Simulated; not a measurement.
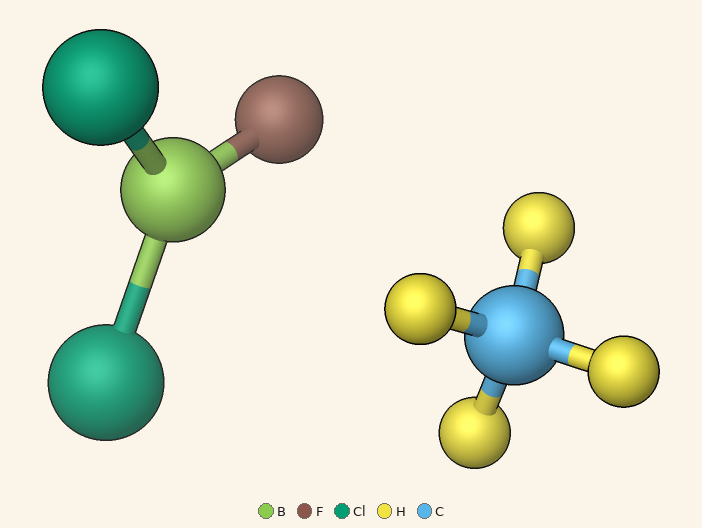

Rendered structure (ball-and-stick style).

The geometry was computed by an optimisation with PBE0-D4/def2-TZVP. No frequency run is at hand to confirm it as a minimum.

Describe the molecule.

Formula CH4BCl2F. Judged by distances it falls into 2 fragments: BCl2F, CH4. Coordination: 1 B trigonal planar; 1 C tetrahedral.

Timing: the PBE0-D4/def2-TZVP run behind this (9 atoms in its input) needed 87 s on 4 threads (processor not recorded). The program was a development build.
